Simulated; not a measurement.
# PdPt3Se8: phonon calculation

- system: PdPt3Se8 (12 atoms in the cell)
- method: DFT PBE, scalar-relativistic, plane waves, PAW

The structure was made by a generator, so it may or may not be a known phase. The run did not end well.

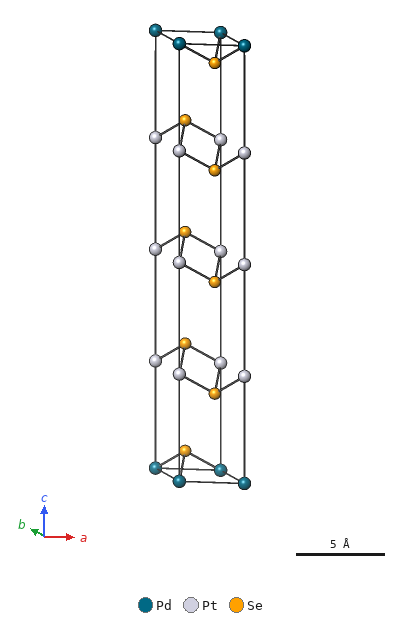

The structure (ball-and-stick view of the cell of the calculation, seen slightly off an axis). Near neighbours in the crystal (not all of them lie inside the picture): Pd has 6 Se at 2.53 Å; Pt has 6 Se at 2.53 Å; Se has 3 Pd at 2.53 Å; Se has 3 Pt at 2.53 Å.

### The input
```yaml
crystal:
  lattice:
    - [3.7495221679, 0.0, 0.0]
    - [-1.874761084, 3.2471814495, 0.0]
    - [0.0, 0.0, 25.5178677548]
  atoms:
    - { symbol: Pd, position: [0.0, 0.0, 0.0] }
    - { symbol: Pt, position: [0.0, 0.0, 0.2449083467] }
    - { symbol: Pt, position: [0.0, 0.0, 0.5] }
    - { symbol: Pt, position: [0.0, 0.0, 0.7550916533] }
    - { symbol: Se, position: [0.3333333333, 0.6666666667, 0.0510734215] }
    - { symbol: Se, position: [0.3333333333, 0.6666666667, 0.2961903198] }
    - { symbol: Se, position: [0.3333333333, 0.6666666667, 0.5512501423] }
    - { symbol: Se, position: [0.3333333333, 0.6666666667, 0.8063264625] }
    - { symbol: Se, position: [0.6666666667, 0.3333333333, 0.1936735375] }
    - { symbol: Se, position: [0.6666666667, 0.3333333333, 0.4487498577] }
    - { symbol: Se, position: [0.6666666667, 0.3333333333, 0.7038096802] }
    - { symbol: Se, position: [0.6666666667, 0.3333333333, 0.9489265785] }
basis:
  ecutwfc: 420
kpoints:
  mp_grid: { grid: [12, 12, 2] }
hamiltonian:
  xc: pbe
scf:
  occupations: { method: fixed }
output:
  eigenvalues: true
phonons:
  method: dfpt
  dielectric: true
  rigid_motions: translations
  qmesh: [2, 2, 1]
  temperatures: { t_max: 1000, t_step: 100 }
  qpath:
    path:
      - [[0.0, 0.0, 0.0], [0.5, 0.0, 0.0], [0.33333333, 0.33333333, 0.0], [0.0, 0.0, 0.0], [0.0, 0.0, 0.5], [0.5, 0.0, 0.5], [0.33333333, 0.33333333, 0.5], [0.0, 0.0, 0.5]]
      - [[0.5, 0.0, 0.5], [0.5, 0.0, 0.0]]
      - [[0.33333333, 0.33333333, 0.5], [0.33333333, 0.33333333, 0.0]]
    npoints: 8
```

Machine: 4 threads of Intel Xeon @ 2.70GHz, 189 GiB of memory available, shared host.

Run as:
```bash
dft run input.yaml --threads 4 --pin off --max-ram 8192MiB --backend cpu --events-out ev --progress --plain --runs-dir out
```

### Output
```
Warning: phonons: the dynamical matrix that this run interpolates holds no multipole term above the dipole-dipole one, and a site of this crystal is no centre of inversion, so its interpolated transverse optical and acoustic branches and sound speeds can stay off near Gamma, and the density of states and the thermodynamics with them. What a run solves at a wave vector of phonons.qpoints, Gamma apart, where the deck admits one, is free of this, and under fd what a larger phonons.supercell samples
Engine: dft, x86_64-unknown-linux-gnu
Pseudopotentials: kind: paw
Pseudopotential: Pd, paw, valence charge 18, recommended cutoff 420 eV (normal), Pd.paw
Pseudopotential: Pt, paw, valence charge 18, recommended cutoff 420 eV (normal), Pt.paw
Pseudopotential: Se, paw, valence charge 16, recommended cutoff 420 eV (normal), Se.paw
Functional definition: PBE
  parameter kappa = 0.804
  parameter beta = 0.06672455060314922
  exchange = pbe_x(kappa = kappa, mu = beta*pi^2/3)
  correlation = pbe_c(beta = beta)
Crystal: 12 atoms, lattice volume = 310.690 Å³
Basis set: ecut = 420 eV, 6085 PW (Γ), exchange–correlation on 54×54×360 points (8 copies of the dense FFT grid, shifted against one another)
Bands: 120, of which v1, the nominal top of the filled ones, is band 100 counted from 1 (99 counted from 0)
Symmetry: 12 space group operations
k-points: 86 of 288 (irreducible under 2 space group operations, time reversal used)
Non-local potential: Pd, projectors of the file, l = 0: 2, l = 1: 2, l = 2: 2, l = 3: 1
Non-local potential: Pt, projectors of the file, l = 0: 3, l = 1: 2, l = 2: 2, l = 3: 1
Non-local potential: Se, projectors of the file, l = 0: 2, l = 1: 2, l = 2: 3, l = 3: 1
PAW form: soft (Blöchl's): semilocal exchange-correlation on the pseudo side does not see the compensation charge
PAW one-centre angular grid: Pd, 590 points (default); XC on 64 Gauss nodes
PAW one-centre angular grid: Pt, 590 points (default); XC on 64 Gauss nodes
PAW one-centre angular grid: Se, 590 points (default); XC on 64 Gauss nodes
Initial density: superposition of atomic densities (neutral atoms: chi_scale 0, normalization atom), corrected by the library's trained network
Initial wavefunctions: pseudopotential atomic-orbital guess
Functional: x = pbe(κ = 0.804, μ = 0.2195149727645171), c = pbe(β = 0.06672455060314922)
SCF iter   1: F=—  HF=-88298.889492 eV  |F-HF|=—  |Δ(HF+E_count)|=         —  Δρ=2.76e-3  dr2=2.72e-2  ethr=1.77e-3  ⟨swp⟩=4.1  Hψ=31611  notcnv=0  defer=1089
preconditioner: auto → Resta (q_TF=auto, 2.535 Å⁻¹)  ε∞=5.2  [insulator: Δε(μ)=0.537 eV  Ē_g=9.597 eV  n_scr=98 (ndim 8)  ℏωp=19.8 eV  f_vac=0.226  ε∞_Penn≈5.2]
SCF iter   2: F=—  HF=-88298.889908 eV  |F-HF|=—  |Δ(HF+E_count)|=   4.16e-4  Δρ=1.50e-3  dr2=8.66e-3  ethr=1.36e-5  ⟨swp⟩=2.3  Hψ=19556  notcnv=0  defer=1548
SCF iter   3: F=—  HF=-88298.889448 eV  |F-HF|=—  |Δ(HF+E_count)|=   4.61e-4  Δρ=7.50e-4  dr2=2.10e-3  ethr=4.33e-6  ⟨swp⟩=2.0  Hψ=16934  notcnv=0  defer=1422
SCF iter   4: F=—  HF=-88298.889877 eV  |F-HF|=—  |Δ(HF+E_count)|=   4.30e-4  Δρ=3.73e-4  dr2=5.91e-4  ethr=1.05e-6  ⟨swp⟩=2.0  Hψ=12818  notcnv=0  defer=1548
SCF iter   5: F=—  HF=-88298.889830 eV  |F-HF|=—  |Δ(HF+E_count)|=   4.79e-5  Δρ=9.59e-5  dr2=4.97e-5  ethr=2.96e-7  ⟨swp⟩=2.0  Hψ=12517  notcnv=0  defer=1032
SCF iter   6: F=—  HF=-88298.889855 eV  |F-HF|=—  |Δ(HF+E_count)|=   2.59e-5  Δρ=4.45e-5  dr2=3.85e-5  ethr=2.48e-8  ⟨swp⟩=2.0  Hψ=13022  notcnv=0  defer=1032
SCF iter   7: F=—  HF=-88298.889865 eV  |F-HF|=—  |Δ(HF+E_count)|=   9.82e-6  Δρ=2.08e-5  dr2=4.26e-6  ethr=1.93e-8  ⟨swp⟩=2.0  Hψ=11077  notcnv=0  defer=1032
SCF iter   8: F=—  HF=-88298.889968 eV  |F-HF|=—  |Δ(HF+E_count)|=   1.03e-4  Δρ=8.06e-6  dr2=2.40e-7  ethr=2.13e-9  ⟨swp⟩=2.0  Hψ=12206  notcnv=0  defer=1032
SCF iter   9: F=—  HF=-88298.889968 eV  |F-HF|=—  |Δ(HF+E_count)|=   5.58e-7  Δρ=2.70e-6  dr2=3.39e-8  ethr=1.20e-10  ⟨swp⟩=2.0  Hψ=15824  notcnv=0  defer=1032
SCF iter  10: F=—  HF=-88298.889968 eV  |F-HF|=—  |Δ(HF+E_count)|=   4.05e-8  Δρ=1.18e-6  dr2=6.36e-9  ethr=1.69e-11  ⟨swp⟩=2.0  Hψ=15925  notcnv=0  defer=1032
SCF iter  11: F=—  HF=-88298.889968 eV  |F-HF|=—  |Δ(HF+E_count)|=   1.22e-8  Δρ=9.17e-7  dr2=4.50e-9  ethr=3.18e-12  ⟨swp⟩=2.1  Hψ=17558  notcnv=0  defer=1032
SCF iter  12: F=—  HF=-88298.889968 eV  |F-HF|=—  |Δ(HF+E_count)|=  4.66e-10  Δρ=2.57e-7  dr2=2.80e-10  ethr=2.25e-12  ⟨swp⟩=2.0  Hψ=17524  notcnv=0  defer=1032
SCF iter  13: F=—  HF=-88298.889968 eV  |F-HF|=—  |Δ(HF+E_count)|=  4.66e-10  Δρ=1.89e-7  dr2=1.91e-10  ethr=1.00e-12  ⟨swp⟩=13.8  Hψ=61760  notcnv=0
SCF iter  14: F=-88298.889968 eV  HF=-88298.889968 eV  |F-HF|=5.82e-11  |Δ(HF+E_count)|=  1.46e-11  Δρ=1.09e-7  dr2=5.03e-11  ethr=1.00e-12  ⟨swp⟩=5.0  Hψ=43515  notcnv=0
SCF 1 converged in 14 iterations: F = -88298.889968 eV  dr2 = 5.03e-11
  greatest PAW one-centre occupation: 1.000 electrons in one spin orbital (limit 2), on the Pt atom at site 2 (counted from 0), in its partial waves of l = 0
```

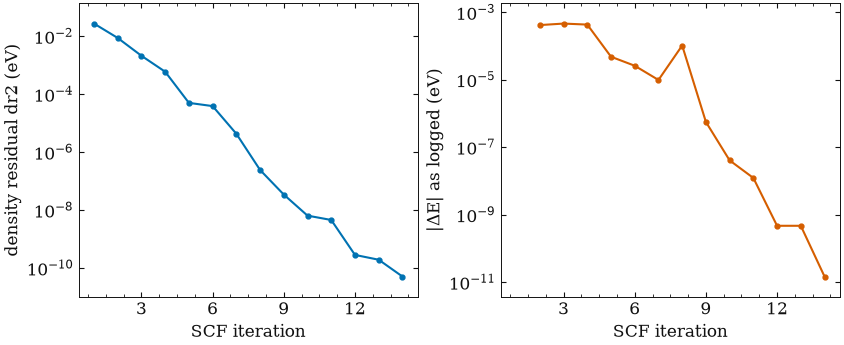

Convergence of the self-consistent field: density residual dr2 and size of the energy change against the SCF iteration. The run ended after 14 iterations.

```
DFPT response loops at Γ: preconditioner auto → none (the input reference at scf.mixing.eps_inf says where Resta's filter doesn't serve); β = 0.50; Broyden in place of MSR1
the run's response loops start from zero, take more passes and end by a threshold: the memory limit or budget leaves too little room for the subspace of the ground state's own states beside the solves, or none could be made (phonons.method)
```

### What the run reported

```csv
quantity,value
outcome,stopped at the time limit
space group (tolerance 0.01 Å),P-3m1 (164)
wall time,77 min (CPU time 4.9 h)
peak memory,6.2 GiB
```

### What went wrong

The run was cut off by its time limit, so the output is incomplete.
